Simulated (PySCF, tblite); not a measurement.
# Be2Cl2H4N2: changes of charge

Aim: compute the changes of charge of Be2Cl2H4N2.

Computed with tblite 0.8.0 and PySCF 2.14.0 and routines of our own; the level stands in each step. Atoms count from 0.

## 1. The system as given

10 atoms, charge 0, multiplicity 1; geometry from: start built from the parent or by distance geometry.

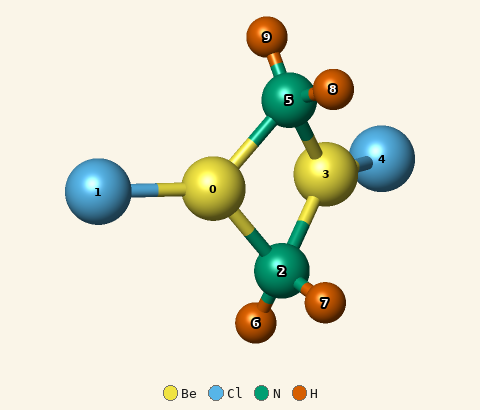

The starting geometry (beryllium yellow, chlorine blue, nitrogen teal, hydrogen orange); sticks join atoms by distance alone.

## 2. Relaxing the molecule with GFN2-xTB

What the job is given:

```
{"job": {"kind": "relax", "xc": "GFN2-xTB", "basis": "xTB"}, "charge": 0, "multiplicity": 1}
Be     1.101700    -0.078800     0.222500
Cl     2.851100     0.206800     0.403900
N     -0.236600     0.340200     1.198600
Be    -1.000900     0.365000    -0.359300
Cl    -2.412100     1.261400    -0.992800
N      0.142900    -0.673300    -1.077600
H     -0.244900     1.181500     1.770700
H     -0.561200    -0.373700     1.826400
H     -0.053600    -1.666300    -1.008800
H      0.431600    -0.553400    -2.028700
```

Launch:

```console
$ OMP_NUM_THREADS=1 python redox_run.py task.json out
```

This one command runs all jobs of the session in turn.

Log:

```text
step      E/eV     max force
  0    -503.74451    0.580
  1    -503.75820    0.280
  2    -503.76183    0.149
  3    -503.76339    0.081
  4    -503.76379    0.069
  5    -503.76434    0.044
  6    -503.76446    0.034
  7    -503.76455    0.031
  8    -503.76463    0.026
  9    -503.76469    0.015
 10    -503.76471    0.009
```

Hardware: 1 thread of Arm Neoverse V1, shared host.

Step by step:

| step | energy from step 0 (eV) | largest force (eV/Å) |
| --- | --- | --- |
| 0 | 0.0000 | 0.5796 |
| 1 | -0.0137 | 0.2799 |
| 2 | -0.0173 | 0.1494 |
| 3 | -0.0189 | 0.0810 |
| 4 | -0.0193 | 0.0691 |
| 5 | -0.0198 | 0.0442 |
| 6 | -0.0199 | 0.0336 |
| 7 | -0.0200 | 0.0307 |
| 8 | -0.0201 | 0.0259 |
| 9 | -0.0202 | 0.0154 |
| 10 | -0.0202 | 0.0095 |

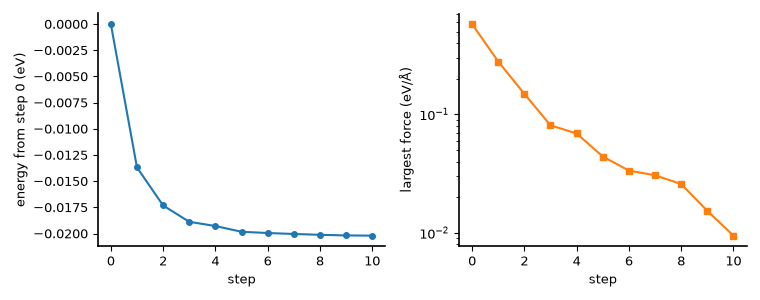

Energy and largest force along the relaxation.

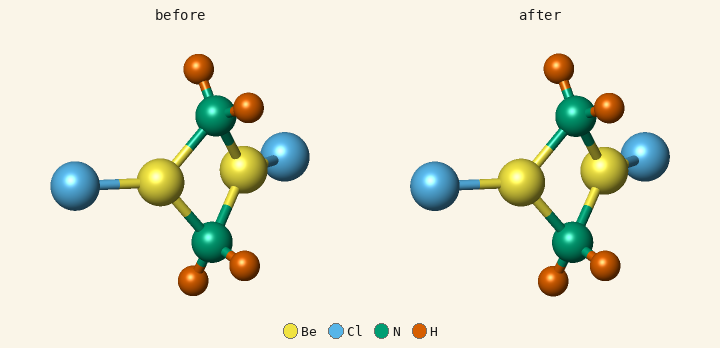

Before and after, at one scale.

Close pairs (by a distance rule), those that changed most:

| bond | before (Å) | after (Å) | change (Å) |
| --- | --- | --- | --- |
| N2–Be3 | 1.735 | 1.705 | -0.030 |
| Be0–Cl1 | 1.782 | 1.808 | +0.026 |
| Be3–Cl4 | 1.788 | 1.808 | +0.020 |
| Be0–N5 | 1.721 | 1.705 | -0.017 |
| N5–H9 | 1.001 | 1.015 | +0.013 |
| N2–H7 | 1.005 | 1.013 | +0.009 |
| Be0–N2 | 1.709 | 1.705 | -0.004 |
| N2–H6 | 1.017 | 1.015 | -0.003 |

The final coordinates are the input of the step that follows.

## 3. Harmonic vibrations with GFN2-xTB

What the job is given:

```
{"job": {"kind": "ir", "xc": "GFN2-xTB", "basis": "xTB"}, "charge": 0, "multiplicity": 1}
Be     1.087851    -0.071387     0.219200
Cl     2.864495     0.206486     0.405314
N     -0.247646     0.350516     1.191548
Be    -0.998840     0.347058    -0.339270
Cl    -2.411595     1.264019    -0.996058
N      0.152291    -0.674726    -1.071962
H     -0.237471     1.181418     1.773567
H     -0.563978    -0.376952     1.822072
H     -0.062031    -1.663015    -1.010584
H      0.434691    -0.554098    -2.038873
```

Log:

```text
mode    cm-1     km/mol
  1      34.3     13.20
  2     141.7     19.13
  3     191.1      0.58
  4     200.3      2.92
  5     207.0      0.00
  6     274.8      4.55
  7     359.6     10.75
  8     392.0      1.91
  9     493.8    120.82
 10     552.7      0.03
 11     584.5    198.02
 12     625.7      2.31
 13     634.6    185.57
 14     737.7    254.55
 15     809.1     21.58
 16     866.1      0.07
 17     898.4   1317.33
 18     904.4     70.51
 19    1530.2    162.83
 20    1539.2     21.75
 21    3408.7      0.92
 22    3410.7      1.20
 23    3445.7      7.66
 24    3449.7     20.93
ZPE 153.671  H(298)-E 178.176  G(298)-E 68.574 kJ/mol  S 367.61 J/(mol K)
```

Which atoms move in the most intense modes:

| cm⁻¹ | km/mol | atoms |
| --- | --- | --- |
| 494 | 120.8 | N2 25 %, N5 25 %, Be3 12 %, Be0 12 % |
| 584 | 198.0 | N2 27 %, N5 27 %, H6 12 %, H9 12 % |
| 635 | 185.6 | H7 26 %, H6 20 %, H8 16 %, H9 14 % |
| 738 | 254.6 | Be0 33 %, Be3 33 %, N5 15 %, N2 15 % |
| 898 | 1317.3 | H9 21 %, H6 21 %, Be3 13 %, Be0 13 % |
| 904 | 70.5 | Be0 43 %, Be3 43 % |
| 1530 | 162.8 | H6 25 %, H9 23 %, H7 23 %, H8 21 % |
| 1539 | 21.8 | H9 25 %, H8 23 %, H6 23 %, H7 22 % |

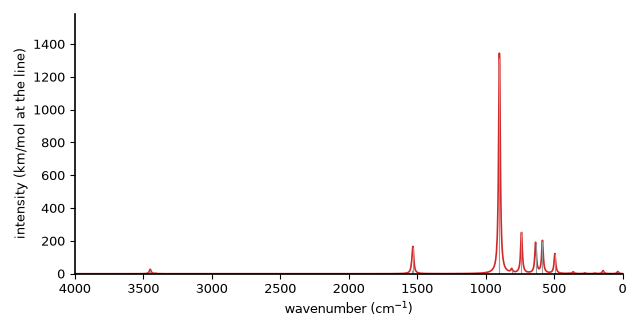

The infrared spectrum from these modes, unscaled. Lines are broadened to a width of 14 cm⁻¹ (Lorentzian).

## 4. Geometry optimisation at PBE-D3(BJ)/def2-SVP

The job, as its differences from that of step 3:

```diff
@@ -1,2 +1,2 @@
-{"job": {"kind": "ir", "xc": "GFN2-xTB", "basis": "xTB"}, "charge": 0, "multiplicity": 1}
+{"job": {"xc": "PBE", "basis": "def2-SVP", "d3": "d3bj", "grid": 1, "kind": "geom"}, "charge": 0, "multiplicity": 1}
 Be     1.087851    -0.071387     0.219200
```

Log:

```text
step   0  E = -1061.12875837  max force = 0.022446
step   1  E = -1061.13247382  max force = 0.007270
step   2  E = -1061.13341832  max force = 0.005824
step   3  E = -1061.13366267  max force = 0.002020
step   4  E = -1061.13371084  max force = 0.000638
step   5  E = -1061.13374498  max force = 0.000483
step   6  E = -1061.13375570  max force = 0.000166
optimisation converged
```

It took 30 s on 1 thread of Arm Neoverse V1, shared host; peak memory 0.37 GiB.

Step by step:

| step | energy from step 0 (eV) | largest force component (eV/Å) |
| --- | --- | --- |
| 0 | 0.0000 | 1.1542 |
| 1 | -0.1011 | 0.3738 |
| 2 | -0.1268 | 0.2995 |
| 3 | -0.1335 | 0.1039 |
| 4 | -0.1348 | 0.0328 |
| 5 | -0.1357 | 0.0248 |
| 6 | -0.1360 | 0.0085 |

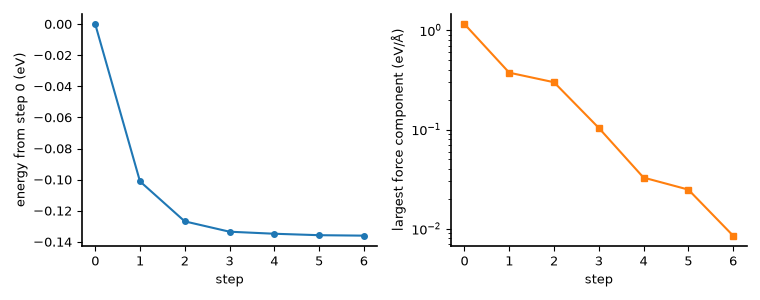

Energy and largest force along the relaxation.

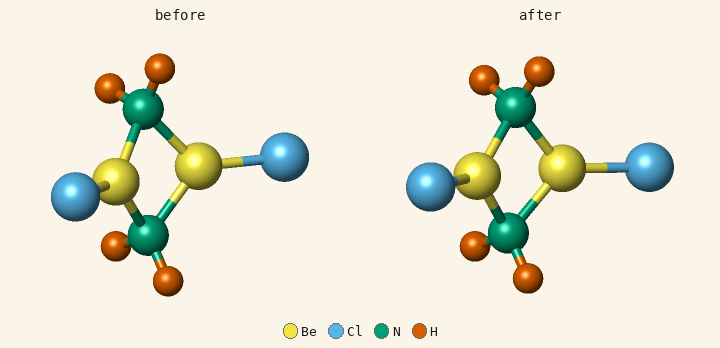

Before and after, at one scale.

Close pairs (by a distance rule), those that changed most:

| bond | before (Å) | after (Å) | change (Å) |
| --- | --- | --- | --- |
| Be0–Cl1 | 1.808 | 1.873 | +0.065 |
| Be3–Cl4 | 1.808 | 1.871 | +0.063 |
| N2–H7 | 1.013 | 1.032 | +0.019 |
| N5–H8 | 1.013 | 1.032 | +0.019 |
| N5–H9 | 1.015 | 1.029 | +0.015 |
| N2–H6 | 1.015 | 1.029 | +0.014 |
| N2–Be3 | 1.705 | 1.704 | -0.001 |
| Be0–N2 | 1.705 | 1.706 | +0.001 |

The final coordinates are the input of the step that follows.

| at the end point | value |
| --- | --- |
| point group (found at 0.08 Å tolerance) | C2v |
| rotational constants (GHz, main isotopes) | 6.461, 0.798, 0.752 |
| dipole moment (D) | 2.42 |

## 5. Single point (Be2Cl2H4N2): wB97X-D3(BJ)/ma-def2-SVP

Geometry: PBE-D3(BJ)/def2-SVP.

What the job is given:

```
{"job": {"kind": "sp", "xc": "wB97X", "basis": "ma-def2-SVP", "d3": "d3bj", "grid": 2}, "charge": 0, "multiplicity": 1}
Be     1.083534    -0.107160     0.322722
Cl     2.914377     0.124518     0.640426
N     -0.305000     0.468143     1.129393
Be    -1.031441     0.251625    -0.396899
Cl    -2.516410     1.048359    -1.209759
N      0.223142    -0.721820    -1.014738
H     -0.301003     1.397866     1.570093
H     -0.661895    -0.171645     1.856642
H      0.038668    -1.736691    -0.981557
H      0.575008    -0.545743    -1.965560
```

Log:

```text
coarse grid: 9976 points
cycle   1  E = -1061.6521387501  dE =  6.406e-01  |g| = 4.663e-01  |ddm| = 5.481e+00
cycle   2  E = -1061.7112407822  dE = -5.910e-02  |g| = 2.752e-01  |ddm| = 1.847e+00
cycle   3  E = -1061.7278587141  dE = -1.662e-02  |g| = 5.546e-02  |ddm| = 4.490e-01
cycle   4  E = -1061.7287454745  dE = -8.868e-04  |g| = 2.494e-02  |ddm| = 1.151e-01
cycle   5  E = -1061.7289113401  dE = -1.659e-04  |g| = 3.250e-03  |ddm| = 6.357e-02
cycle   6  E = -1061.7289172349  dE = -5.895e-06  |g| = 8.115e-04  |ddm| = 1.589e-02
final grid: 89024 points
cycle   7  E = -1061.8107823877  dE = -4.587e-05  |g| = 3.284e-03  |ddm| = 6.637e-02
cycle   8  E = -1061.8107842537  dE = -1.866e-06  |g| = 1.937e-03  |ddm| = 9.693e-03
cycle   9  E = -1061.8107850291  dE = -7.754e-07  |g| = 3.598e-04  |ddm| = 3.282e-03
cycle  10  E = -1061.8107850621  dE = -3.301e-08  |g| = 1.656e-04  |ddm| = 9.863e-04
cycle  11  E = -1061.8107850693  dE = -7.214e-09  |g| = 2.059e-05  |ddm| = 3.045e-04
converged SCF energy = -1061.8107850693
```

Wall time 4.4 s (1 thread of Arm Neoverse V1, shared host); peak memory 0.56 GiB.

## 6. Single point (Be2Cl2H4N2+ (doublet)): wB97X-D3(BJ)/ma-def2-SVP

Geometry: PBE-D3(BJ)/def2-SVP, that of another charge or spin state.

The job, as its differences from that of step 5:

```diff
@@ -1,2 +1,2 @@
-{"job": {"kind": "sp", "xc": "wB97X", "basis": "ma-def2-SVP", "d3": "d3bj", "grid": 2}, "charge": 0, "multiplicity": 1}
+{"job": {"kind": "sp", "xc": "wB97X", "basis": "ma-def2-SVP", "d3": "d3bj", "grid": 2}, "charge": 1, "multiplicity": 2}
 Be     1.083534    -0.107160     0.322722
```

Log:

```text
final grid: 89024 points
cycle   1  E = -1061.4108647154  dE = -5.057e-10  |g| = 8.758e-06  |ddm| = 7.059e-05
converged SCF energy = -1061.4108647154
```

Wall time 65 s (1 thread of Arm Neoverse V1, shared host); peak memory 0.6 GiB.

## 7. Relaxing the molecule with GFN2-xTB

This step treats Be2Cl2H4N2+ (doublet).

What the job is given:

```
{"job": {"kind": "relax", "xc": "GFN2-xTB", "basis": "xTB"}, "charge": 1, "multiplicity": 2}
Be     1.099800    -0.113300     0.317400
Cl     2.903600     0.133200     0.617400
N     -0.287600     0.460500     1.132600
Be    -1.033900     0.266200    -0.417500
Cl    -2.519600     1.044500    -1.198400
N      0.212100    -0.723500    -1.023500
H     -0.300600     1.403700     1.559100
H     -0.650400    -0.162600     1.861700
H      0.047700    -1.743500    -0.982800
H      0.565700    -0.548400    -1.960300
```

Log:

```text
step      E/eV     max force
  0    -489.92285    0.736
  1    -489.94091    0.293
  2    -489.94918    0.286
  3    -489.95932    0.185
  4    -489.96086    0.129
  5    -489.96292    0.202
  6    -489.96533    0.260
  7    -489.96731    0.186
  8    -489.96810    0.061
  9    -489.96829    0.033
 10    -489.96836    0.024
 11    -489.96841    0.018
 12    -489.96843    0.015
 13    -489.96846    0.012
 14    -489.96847    0.012
 15    -489.96848    0.007
```

Hardware: 1 thread of Arm Neoverse V1, shared host.

Along the way:

| step | energy from step 0 (eV) | largest force (eV/Å) |
| --- | --- | --- |
| 0 | 0.0000 | 0.7357 |
| 1 | -0.0181 | 0.2933 |
| 2 | -0.0263 | 0.2863 |
| 3 | -0.0365 | 0.1853 |
| 4 | -0.0380 | 0.1290 |
| 5 | -0.0401 | 0.2022 |
| 6 | -0.0425 | 0.2601 |
| 7 | -0.0445 | 0.1858 |
| 8 | -0.0453 | 0.0608 |
| 9 | -0.0454 | 0.0335 |
| 10 | -0.0455 | 0.0244 |
| 11 | -0.0456 | 0.0179 |
| 12 | -0.0456 | 0.0147 |
| 13 | -0.0456 | 0.0116 |
| 14 | -0.0456 | 0.0118 |
| 15 | -0.0456 | 0.0071 |

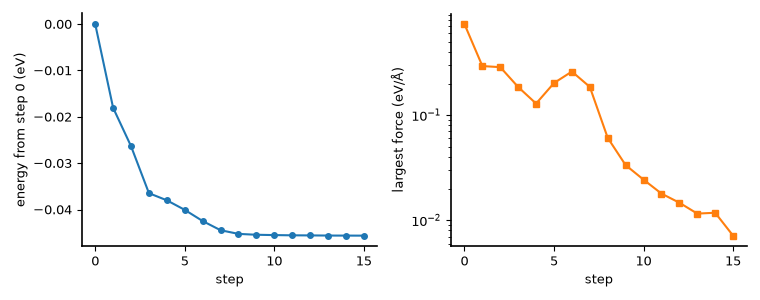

Energy and largest force along the relaxation.

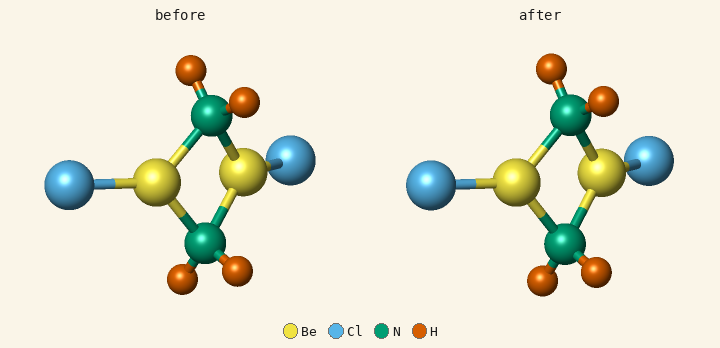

The geometry before (left) and after (right).

Close pairs (by a distance rule), those that changed most:

| bond | before (Å) | after (Å) | change (Å) |
| --- | --- | --- | --- |
| Be3–Cl4 | 1.850 | 1.821 | -0.029 |
| Be0–Cl1 | 1.845 | 1.821 | -0.024 |
| N2–Be3 | 1.731 | 1.709 | -0.022 |
| N2–H6 | 1.035 | 1.018 | -0.017 |
| N5–H8 | 1.034 | 1.017 | -0.017 |
| Be0–N5 | 1.720 | 1.709 | -0.011 |
| N2–H7 | 1.025 | 1.017 | -0.008 |
| Be3–N5 | 1.703 | 1.709 | +0.006 |

The end geometry stands in the next job.

## 8. Harmonic vibrations with GFN2-xTB

What the job is given:

```
{"job": {"kind": "ir", "xc": "GFN2-xTB", "basis": "xTB"}, "charge": 1, "multiplicity": 2}
Be     1.078442    -0.081721     0.298554
Cl     2.860406     0.123408     0.613200
N     -0.301804     0.476826     1.137441
Be    -1.011719     0.268031    -0.403292
Cl    -2.477842     1.022040    -1.176794
N      0.225696    -0.727302    -1.034621
H     -0.303404     1.386959     1.593270
H     -0.651866    -0.133291     1.872288
H      0.050413    -1.729162    -1.011438
H      0.568423    -0.589027    -1.982901
```

Log:

```text
mode    cm-1     km/mol
  1      24.5     10.82
  2      83.7      7.50
  3     170.5      0.01
  4     173.2      0.65
  5     188.9      1.02
  6     244.8      2.72
  7     375.5      0.36
  8     390.7      8.13
  9     486.6     58.48
 10     558.6      0.01
 11     579.3    274.26
 12     598.9      2.92
 13     618.5      0.01
 14     653.0     32.41
 15     737.6      7.44
 16     817.2      9.47
 17     876.2    302.77
 18     914.4      0.13
 19    1481.5    165.57
 20    1493.5     13.27
 21    3363.9      2.28
 22    3365.3     46.38
 23    3408.6     20.27
 24    3409.5    132.94
ZPE 149.619  H(298)-E 175.076  G(298)-E 61.350 kJ/mol  S 381.44 J/(mol K)
```

Which atoms move in the most intense modes:

| cm⁻¹ | km/mol | atoms |
| --- | --- | --- |
| 487 | 58.5 | N5 30 %, N2 30 % |
| 579 | 274.3 | N5 19 %, N2 19 %, H9 14 %, H6 14 % |
| 653 | 32.4 | Be3 31 %, Be0 31 %, N2 17 %, N5 17 % |
| 876 | 302.8 | H9 26 %, H6 26 %, H8 16 %, H7 15 % |
| 1482 | 165.6 | H9 25 %, H6 24 %, H8 23 %, H7 22 % |
| 3365 | 46.4 | H8 33 %, H9 29 %, H6 15 %, H7 14 % |
| 3409 | 20.3 | H6 34 %, H7 33 %, H9 14 %, H8 14 % |
| 3410 | 132.9 | H9 38 %, H8 29 %, H6 16 %, H7 12 % |

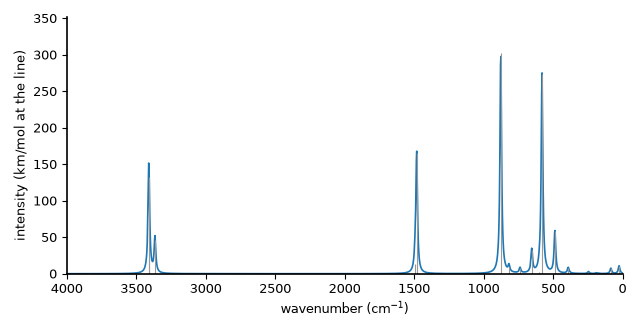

The infrared spectrum from these modes, unscaled. Lines are broadened to a width of 14 cm⁻¹ (Lorentzian).

## 9. Relaxing the molecule at PBE-D3(BJ)/def2-SVP

This step treats Be2Cl2H4N2+ (doublet).

The job, as its differences from that of step 8:

```diff
@@ -1,2 +1,2 @@
-{"job": {"kind": "ir", "xc": "GFN2-xTB", "basis": "xTB"}, "charge": 1, "multiplicity": 2}
+{"job": {"xc": "PBE", "basis": "def2-SVP", "d3": "d3bj", "grid": 1, "kind": "geom"}, "charge": 1, "multiplicity": 2}
 Be     1.078442    -0.081721     0.298554
```

Log:

```text
step   0  E = -1060.78520294  max force = 0.016926
step   1  E = -1060.78857944  max force = 0.005537
step   2  E = -1060.78894771  max force = 0.003738
step   3  E = -1060.78911405  max force = 0.002650
step   4  E = -1060.78916580  max force = 0.000582
step   5  E = -1060.78922094  max force = 0.000690
step   6  E = -1060.78936470  max force = 0.001604
step   7  E = -1060.78938236  max force = 0.000745
step   8  E = -1060.78940075  max force = 0.001144
step   9  E = -1060.78940789  max force = 0.001979
step  10  E = -1060.78942678  max force = 0.002699
step  11  E = -1060.78945729  max force = 0.001988
step  12  E = -1060.78950057  max force = 0.001282
step  13  E = -1060.78951070  max force = 0.000745
step  14  E = -1060.78953694  max force = 0.001139
step  15  E = -1060.78958092  max force = 0.001342
step  16  E = -1060.78961330  max force = 0.001385
step  17  E = -1060.78962952  max force = 0.000521
step  18  E = -1060.78965600  max force = 0.000698
step  19  E = -1060.78967071  max force = 0.000794
step  20  E = -1060.78969707  max force = 0.000689
step  21  E = -1060.78970688  max force = 0.000319
optimisation converged
```

Run time: 2.4 min. Hardware: 1 thread of Arm Neoverse V1, shared host; peak memory 0.38 GiB.

Step by step:

| step | energy from step 0 (eV) | largest force component (eV/Å) |
| --- | --- | --- |
| 0 | 0.0000 | 0.8704 |
| 1 | -0.0919 | 0.2847 |
| 2 | -0.1019 | 0.1922 |
| 3 | -0.1064 | 0.1363 |
| 4 | -0.1078 | 0.0299 |
| 5 | -0.1093 | 0.0355 |
| 6 | -0.1132 | 0.0825 |
| 7 | -0.1137 | 0.0383 |
| 8 | -0.1142 | 0.0588 |
| 9 | -0.1144 | 0.1018 |
| 10 | -0.1149 | 0.1388 |
| 11 | -0.1158 | 0.1022 |
| 12 | -0.1169 | 0.0659 |
| 13 | -0.1172 | 0.0383 |
| 14 | -0.1179 | 0.0586 |
| 15 | -0.1191 | 0.0690 |
| 16 | -0.1200 | 0.0712 |
| 17 | -0.1205 | 0.0268 |
| 18 | -0.1212 | 0.0359 |
| 19 | -0.1216 | 0.0408 |
| 20 | -0.1223 | 0.0354 |
| 21 | -0.1226 | 0.0164 |

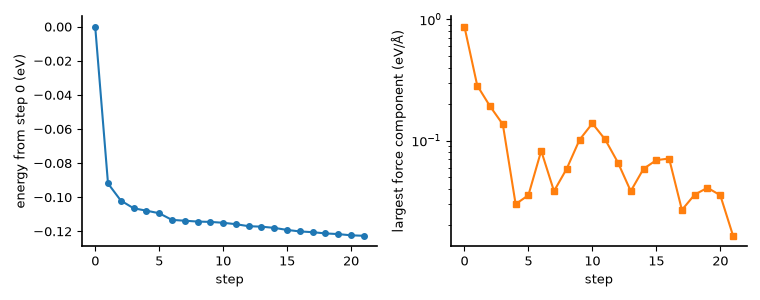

Energy and largest force along the relaxation.

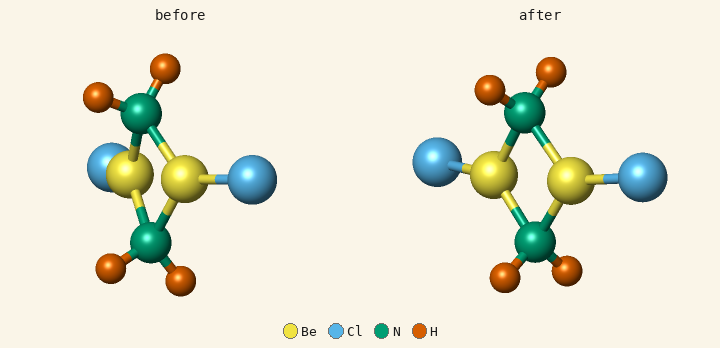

The geometry before (left) and after (right).

Close pairs (by a distance rule), those that changed most:

| bond | before (Å) | after (Å) | change (Å) |
| --- | --- | --- | --- |
| Be0–Cl1 | 1.821 | 1.880 | +0.058 |
| Be3–Cl4 | 1.821 | 1.879 | +0.058 |
| N5–H8 | 1.017 | 1.037 | +0.019 |
| N2–H7 | 1.017 | 1.036 | +0.019 |
| N5–H9 | 1.018 | 1.036 | +0.018 |
| N2–Be3 | 1.709 | 1.691 | -0.018 |
| Be0–N2 | 1.709 | 1.692 | -0.017 |
| N2–H6 | 1.018 | 1.035 | +0.017 |

The next job starts from the end point, and lists it.

| at the end point | value |
| --- | --- |
| rotational constants (GHz, main isotopes) | 7.680, 0.775, 0.713 |
| ⟨S²⟩ | 0.752 |

## 10. Single point (Be₂Cl₂H₄N₂): wB97X-D3(BJ)/ma-def2-SVP

Geometry: PBE-D3(BJ)/def2-SVP, that of another charge or spin state.

What the job is given:

```
{"job": {"kind": "sp", "xc": "wB97X", "basis": "ma-def2-SVP", "d3": "d3bj", "grid": 2}, "charge": 0, "multiplicity": 1}
Be     0.965381    -0.380812     0.434138
Cl     2.678941    -0.964120     0.940194
N     -0.228958     0.601898     1.119304
Be    -0.957081     0.441944    -0.399035
Cl    -2.415821     1.236599    -1.277582
N      0.179232    -0.661186    -1.070807
H      0.041013     1.550615     1.432922
H     -0.747547     0.205970     1.924216
H     -0.152896    -1.625354    -1.256431
H      0.676447    -0.388151    -1.937317
```

Log:

```text
coarse grid: 9976 points
cycle   1  E = -1061.6517658584  dE =  6.108e-01  |g| = 4.632e-01  |ddm| = 6.169e+00
cycle   2  E = -1061.7110418161  dE = -5.928e-02  |g| = 2.697e-01  |ddm| = 1.799e+00
cycle   3  E = -1061.7271454936  dE = -1.610e-02  |g| = 5.427e-02  |ddm| = 4.500e-01
cycle   4  E = -1061.7279987040  dE = -8.532e-04  |g| = 2.487e-02  |ddm| = 1.280e-01
cycle   5  E = -1061.7281621952  dE = -1.635e-04  |g| = 3.288e-03  |ddm| = 5.375e-02
cycle   6  E = -1061.7281682282  dE = -6.033e-06  |g| = 8.422e-04  |ddm| = 1.777e-02
final grid: 89024 points
cycle   7  E = -1061.8097116993  dE = -4.674e-05  |g| = 3.409e-03  |ddm| = 6.688e-02
cycle   8  E = -1061.8097136547  dE = -1.955e-06  |g| = 2.062e-03  |ddm| = 9.516e-03
cycle   9  E = -1061.8097145358  dE = -8.812e-07  |g| = 3.764e-04  |ddm| = 3.177e-03
cycle  10  E = -1061.8097145714  dE = -3.560e-08  |g| = 1.716e-04  |ddm| = 8.981e-04
cycle  11  E = -1061.8097145792  dE = -7.755e-09  |g| = 2.065e-05  |ddm| = 3.258e-04
converged SCF energy = -1061.8097145792
```

It took 4.7 s on 1 thread of Arm Neoverse V1, shared host; peak memory 0.56 GiB.

(Continued in part 2 of 2.)
